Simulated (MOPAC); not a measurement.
## Run report: C$_{2}$H$_{10}$AlAsO, molecular dynamics (part 1 of 2)

C$_{2}$H$_{10}$AlAsO, SMILES C[O][Al@@H-]([CH3])[As@H3+], computed with PM6-D3H4, closed shell, dispersion D3H4, COSMO solvent acetone (MOPAC 23.2.5).

The geometry comes from this level: GFN2-xTB.

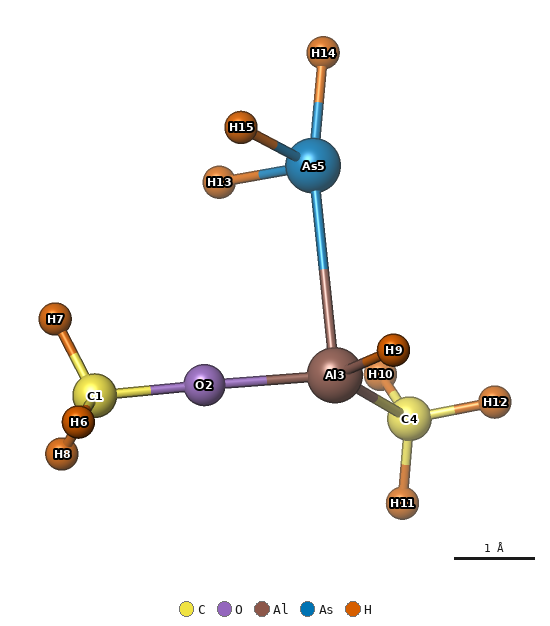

Fig. 1: The input geometry (ball-and-stick view, seen at a tilt; atoms are numbered from 1 in the order of the input). Sticks mark near contacts.

**The input (calc.py)**
```python
from ase.calculators.mopac import MOPAC
import numpy as np
from ase import units
from ase.md.velocitydistribution import MaxwellBoltzmannDistribution, Stationary, ZeroRotation
from ase.md.verlet import VelocityVerlet
from ase import Atoms

molecule = Atoms(
    ['C', 'O', 'Al', 'C', 'As', 'H', 'H', 'H', 'H', 'H', 'H', 'H', 'H', 'H', 'H'],
    positions=[
        [-0.446310, 1.640830, 1.828690],
        [0.238300, 0.714580, 1.038450],
        [1.072510, -0.389840, 0.128560],
        [0.628370, -2.335120, 0.066990],
        [-0.402520, 0.282000, -2.076900],
        [0.256440, 2.351940, 2.269950],
        [-1.168530, 2.192360, 1.217830],
        [-0.983170, 1.129140, 2.631430],
        [2.383230, 0.199220, -0.433400],
        [-0.396960, -2.513070, -0.288240],
        [0.713410, -2.860410, 1.023470],
        [1.294560, -2.854650, -0.628640],
        [-1.718650, 0.298690, -1.372120],
        [-1.126960, 0.377000, -3.402850],
        [-0.343700, 1.767350, -2.003210],
    ],
)
pm = MOPAC(label="job", method="PM6-D3H4", task="1SCF GRADIENTS EPS=20.5 AUX(PRECISION=6) THREADS=1")
molecule.calc = pm
MaxwellBoltzmannDistribution(molecule, temperature_K=800, rng=np.random.default_rng(940))
Stationary(molecule)
ZeroRotation(molecule)
dyn = VelocityVerlet(molecule, timestep=0.5 * units.fs, trajectory="opt.traj", logfile="-")
dyn.run(29)
epot = molecule.get_potential_energy()
print("energy / eV: %.6f" % epot)
print("forces (eV/A):")
for sym, f in zip(molecule.get_chemical_symbols(), molecule.get_forces()):
    print(f"{sym:2s} {f[0]:10.5f} {f[1]:10.5f} {f[2]:10.5f}")
homo, lumo = pm.get_homo_lumo_levels()
print(f"HOMO {homo:.3f} eV, LUMO {lumo:.3f} eV, gap {lumo - homo:.3f} eV")
print("final positions (A):")
for atom in molecule:
    print(f"{atom.symbol:2s} {atom.x:11.6f} {atom.y:11.6f} {atom.z:11.6f}")
```

Run on 1 thread of Arm Neoverse N1, 98 GiB of memory available, shared host.

Launched with:
```bash
export ASE_MOPAC_COMMAND="mopac PREFIX.mop > /dev/null 2>&1"
python calc.py
```

**What the program printed**
```
DeprecationWarning: Use thermalize_momenta
Time[ps]      Etot[eV]     Epot[eV]     Ekin[eV]    T[K]
0.0000           4.5102       2.6510       1.8592   958.9
0.0005           4.5128       2.6930       1.8199   938.6
0.0010           4.5148       2.7726       1.7422   898.5
0.0015           4.5152       2.8850       1.6302   840.8
0.0020           4.5130       3.0183       1.4947   770.9
0.0025           4.5139       3.1638       1.3501   696.3
0.0030           4.5128       3.3007       1.2121   625.2
0.0035           4.5101       3.4145       1.0956   565.1
0.0040           4.5100       3.4977       1.0123   522.1
0.0045           4.5141       3.5446       0.9696   500.1
0.0050           4.5148       3.5450       0.9697   500.1
0.0055           4.5171       3.5075       1.0097   520.7
0.0060           4.5170       3.4359       1.0811   557.6
0.0065           4.5142       3.3428       1.1715   604.2
0.0070           4.5073       3.2412       1.2661   653.0
0.0075           4.5101       3.1605       1.3496   696.1
0.0080           4.4972       3.0873       1.4099   727.2
0.0085           4.5022       3.0615       1.4407   743.1
0.0090           4.5029       3.0594       1.4435   744.5
0.0095           4.5027       3.0747       1.4279   736.5
0.0100           4.5011       3.0915       1.4096   727.0
0.0105           4.5006       3.0944       1.4062   725.3
0.0110           4.4990       3.0669       1.4321   738.6
0.0115           4.4956       3.0017       1.4939   770.5
0.0120           4.4926       2.9046       1.5880   819.0
0.0125           4.4953       2.7942       1.7010   877.3
0.0130           4.4927       2.6786       1.8141   935.7
0.0135           4.4879       2.5799       1.9080   984.1
0.0140           4.4832       2.5156       1.9676  1014.8
0.0145           4.4894       2.5035       1.9858  1024.2
energy / eV: 2.503526
forces (eV/A):
C     0.70608    0.31642   -1.07727
O     1.96543   -2.73735   -1.13212
Al    0.91418   -0.37553    2.48526
C     0.45542    1.09837    0.31932
As   -0.45570    0.87077   -1.64830
H    -1.03712    0.30036    0.11751
H    -0.11314    0.07586    0.49896
H    -0.24381    0.39459    0.49948
H    -0.63327    0.27751    0.24502
H     0.44381    0.05406   -0.49739
H    -0.00424   -0.45271   -0.51529
H    -0.76424    0.11280    1.03317
H    -0.91994    0.00414    0.02301
H    -0.24366   -0.11602   -0.24456
H    -0.06979    0.17673   -0.10679
HOMO -9.422 eV, LUMO 0.770 eV, gap 10.192 eV
final positions (A):
C    -0.504665    1.695453    1.788933
O     0.256692    0.694798    1.248732
Al    1.094128   -0.418904    0.078666
C     0.666568   -2.367195    0.126252
As   -0.425156    0.293352   -2.113599
H     0.272090    2.095139    2.522119
H    -0.743118    2.419146    0.957846
H    -1.399701    1.163858    2.154678
H     2.591824   -0.092412   -0.341669
H    -0.423074   -2.556580    0.241846
H     1.153147   -2.610790    1.112060
H     1.195718   -2.780896   -0.798950
H    -1.578208    0.112073   -1.200030
H    -1.005714    0.600438   -3.445135
H    -0.101232    1.717098   -1.695333
```

**Trajectory as extended XYZ (Å, eV, eV/Å), 30 frames, from step=0 to step=29**
```
15
Properties=species:S:1:pos:R:3 step=0 time_fs=0.0 energy=2.65099
C    -0.4463    1.6408    1.8287
O     0.2383    0.7146    1.0385
Al    1.0725   -0.3898    0.1286
C     0.6284   -2.3351    0.0670
As   -0.4025    0.2820   -2.0769
H     0.2564    2.3519    2.2700
H    -1.1685    2.1924    1.2178
H    -0.9832    1.1291    2.6314
H     2.3832    0.1992   -0.4334
H    -0.3970   -2.5131   -0.2882
H     0.7134   -2.8604    1.0235
H     1.2946   -2.8546   -0.6286
H    -1.7187    0.2987   -1.3721
H    -1.1270    0.3770   -3.4028
H    -0.3437    1.7673   -2.0032
15
Properties=species:S:1:pos:R:3 step=1 time_fs=0.5 energy=2.69298
C    -0.4501    1.6415    1.8263
O     0.2406    0.7119    1.0428
Al    1.0705   -0.3873    0.1253
C     0.6264   -2.3406    0.0703
As   -0.4016    0.2813   -2.0771
H     0.2565    2.3466    2.3018
H    -1.1589    2.2120    1.2097
H    -0.9863    1.1486    2.6260
H     2.4058    0.1941   -0.4407
H    -0.3936   -2.5124   -0.2885
H     0.7470   -2.8521    1.0357
H     1.2961   -2.8582   -0.6464
H    -1.7408    0.3119   -1.3563
H    -1.1362    0.4131   -3.4006
H    -0.3612    1.7698   -2.0030
15
Properties=species:S:1:pos:R:3 step=2 time_fs=1.0 energy=2.77258
C    -0.4539    1.6421    1.8238
O     0.2426    0.7095    1.0475
Al    1.0687   -0.3851    0.1221
C     0.6245   -2.3461    0.0735
As   -0.4008    0.2806   -2.0774
H     0.2582    2.3414    2.3333
H    -1.1496    2.2316    1.1998
H    -0.9904    1.1658    2.6217
H     2.4290    0.1888   -0.4479
H    -0.3913   -2.5108   -0.2886
H     0.7808   -2.8428    1.0489
H     1.2983   -2.8608   -0.6643
H    -1.7630    0.3241   -1.3395
H    -1.1444    0.4477   -3.3991
H    -0.3771    1.7741   -2.0023
15
Properties=species:S:1:pos:R:3 step=3 time_fs=1.5 energy=2.88496
C    -0.4574    1.6427    1.8212
O     0.2444    0.7075    1.0525
Al    1.0671   -0.3833    0.1190
C     0.6227   -2.3515    0.0767
As   -0.4001    0.2800   -2.0778
H     0.2611    2.3359    2.3637
H    -1.1403    2.2509    1.1885
H    -0.9959    1.1803    2.6186
H     2.4516    0.1829   -0.4545
H    -0.3900   -2.5085   -0.2884
H     0.8144   -2.8323    1.0624
H     1.3006   -2.8623   -0.6818
H    -1.7842    0.3351   -1.3224
H    -1.1515    0.4806   -3.3981
H    -0.3914    1.7800   -2.0008
15
Properties=species:S:1:pos:R:3 step=4 time_fs=2.0 energy=3.01827
C    -0.4608    1.6435    1.8186
O     0.2459    0.7059    1.0578
Al    1.0659   -0.3817    0.1160
C     0.6212   -2.3568    0.0798
As   -0.3995    0.2795   -2.0783
H     0.2648    2.3297    2.3925
H    -1.1307    2.2695    1.1761
H    -1.0031    1.1920    2.6170
H     2.4728    0.1762   -0.4603
H    -0.3898   -2.5057   -0.2876
H     0.8476   -2.8206    1.0755
H     1.3025   -2.8624   -0.6982
H    -1.8033    0.3449   -1.3057
H    -1.1575    0.5116   -3.3975
H    -0.4040    1.7873   -1.9986
15
Properties=species:S:1:pos:R:3 step=5 time_fs=2.5 energy=3.16381
C    -0.4640    1.6444    1.8159
O     0.2472    0.7047    1.0635
Al    1.0649   -0.3804    0.1130
C     0.6199   -2.3621    0.0828
As   -0.3990    0.2790   -2.0788
H     0.2690    2.3225    2.4192
H    -1.1203    2.2872    1.1628
H    -1.0122    1.2006    2.6165
H     2.4920    0.1683   -0.4650
H    -0.3906   -2.5026   -0.2859
H     0.8800   -2.8077    1.0876
H     1.3036   -2.8608   -0.7129
H    -1.8197    0.3533   -1.2897
H    -1.1622    0.5406   -3.3969
H    -0.4148    1.7957   -1.9956
15
Properties=species:S:1:pos:R:3 step=6 time_fs=3.0 energy=3.30068
C    -0.4669    1.6456    1.8131
O     0.2482    0.7038    1.0696
Al    1.0643   -0.3795    0.1100
C     0.6190   -2.3672    0.0857
As   -0.3987    0.2785   -2.0795
H     0.2730    2.3140    2.4433
H    -1.1090    2.3037    1.1492
H    -1.0232    1.2062    2.6171
H     2.5083    0.1592   -0.4684
H    -0.3924   -2.4994   -0.2832
H     0.9112   -2.7936    1.0982
H     1.3035   -2.8575   -0.7255
H    -1.8325    0.3603   -1.2751
H    -1.1656    0.5674   -3.3964
H    -0.4236    1.8048   -1.9916
15
Properties=species:S:1:pos:R:3 step=7 time_fs=3.5 energy=3.41451
C    -0.4696    1.6471    1.8104
O     0.2489    0.7033    1.0760
Al    1.0639   -0.3788    0.1071
C     0.6185   -2.3722    0.0885
As   -0.3986    0.2782   -2.0802
H     0.2766    2.3039    2.4643
H    -1.0964    2.3187    1.1355
H    -1.0362    1.2090    2.6182
H     2.5214    0.1489   -0.4701
H    -0.3951   -2.4962   -0.2792
H     0.9410   -2.7783    1.1066
H     1.3020   -2.8523   -0.7355
H    -1.8412    0.3658   -1.2621
H    -1.1677    0.5920   -3.3956
H    -0.4305    1.8142   -1.9867
15
Properties=species:S:1:pos:R:3 step=8 time_fs=4.0 energy=3.49766
C    -0.4720    1.6488    1.8078
O     0.2494    0.7030    1.0827
Al    1.0639   -0.3784    0.1043
C     0.6185   -2.3770    0.0912
As   -0.3986    0.2779   -2.0809
H     0.2794    2.2921    2.4818
H    -1.0824    2.3318    1.1222
H    -1.0510    1.2092    2.6194
H     2.5310    0.1371   -0.4703
H    -0.3985   -2.4932   -0.2737
H     0.9688   -2.7621    1.1125
H     1.2988   -2.8455   -0.7427
H    -1.8456    0.3698   -1.2510
H    -1.1683    0.6143   -3.3944
H    -0.4353    1.8233   -1.9808
15
Properties=species:S:1:pos:R:3 step=9 time_fs=4.5 energy=3.54456
C    -0.4742    1.6508    1.8052
O     0.2497    0.7031    1.0898
Al    1.0642   -0.3783    0.1015
C     0.6189   -2.3816    0.0937
As   -0.3988    0.2777   -2.0818
H     0.2811    2.2785    2.4957
H    -1.0669    2.3430    1.1095
H    -1.0673    1.2071    2.6202
H     2.5368    0.1241   -0.4687
H    -0.4025   -2.4904   -0.2665
H     0.9946   -2.7449    1.1158
H     1.2939   -2.8370   -0.7469
H    -1.8453    0.3721   -1.2420
H    -1.1676    0.6341   -3.3927
H    -0.4381    1.8319   -1.9740
15
Properties=species:S:1:pos:R:3 step=10 time_fs=5.0 energy=3.54502
C    -0.4761    1.6530    1.8028
O     0.2498    0.7034    1.0971
Al    1.0648   -0.3785    0.0987
C     0.6197   -2.3860    0.0961
As   -0.3991    0.2776   -2.0827
H     0.2816    2.2632    2.5058
H    -1.0498    2.3520    1.0978
H    -1.0848    1.2032    2.6198
H     2.5389    0.1098   -0.4655
H    -0.4069   -2.4881   -0.2574
H     1.0179   -2.7271    1.1162
H     1.2875   -2.8271   -0.7484
H    -1.8403    0.3729   -1.2353
H    -1.1654    0.6514   -3.3906
H    -0.4388    1.8396   -1.9662
15
Properties=species:S:1:pos:R:3 step=11 time_fs=5.5 energy=3.50748
C    -0.4778    1.6555    1.8005
O     0.2497    0.7039    1.1047
Al    1.0657   -0.3789    0.0960
C     0.6210   -2.3900    0.0984
As   -0.3997    0.2776   -2.0837
H     0.2807    2.2463    2.5122
H    -1.0312    2.3590    1.0871
H    -1.1032    1.1977    2.6178
H     2.5373    0.0944   -0.4606
H    -0.4116   -2.4862   -0.2463
H     1.0388   -2.7089    1.1139
H     1.2796   -2.8161   -0.7472
H    -1.8307    0.3720   -1.2309
H    -1.1618    0.6663   -3.3879
H    -0.4374    1.8460   -1.9574
15
Properties=species:S:1:pos:R:3 step=12 time_fs=6.0 energy=3.43593
C    -0.4793    1.6583    1.7984
O     0.2495    0.7046    1.1126
Al    1.0669   -0.3796    0.0935
C     0.6227   -2.3937    0.1006
As   -0.4003    0.2777   -2.0848
H     0.2785    2.2281    2.5148
H    -1.0114    2.3639    1.0775
H    -1.1222    1.1912    2.6137
H     2.5324    0.0780   -0.4542
H    -0.4164   -2.4849   -0.2332
H     1.0569   -2.6906    1.1091
H     1.2705   -2.8042   -0.7437
H    -1.8165    0.3695   -1.2288
H    -1.1570    0.6787   -3.3848
H    -0.4338    1.8508   -1.9478
15
Properties=species:S:1:pos:R:3 step=13 time_fs=6.5 energy=3.34276
C    -0.4807    1.6612    1.7966
O     0.2492    0.7055    1.1206
Al    1.0683   -0.3805    0.0910
C     0.6248   -2.3969    0.1026
As   -0.4012    0.2779   -2.0859
H     0.2750    2.2088    2.5142
H    -0.9905    2.3668    1.0692
H    -1.1414    1.1840    2.6069
H     2.5247    0.0610   -0.4465
H    -0.4212   -2.4842   -0.2178
H     1.0725   -2.6724    1.1021
H     1.2606   -2.7920   -0.7384
H    -1.7982    0.3654   -1.2289
H    -1.1508    0.6885   -3.3813
H    -0.4282    1.8540   -1.9373
```

Time and hardware: the MOPAC run behind this (15 atoms in its input) needed 2.7 s of wall time on one thread of Arm Neoverse N1. The machine was shared with other jobs.
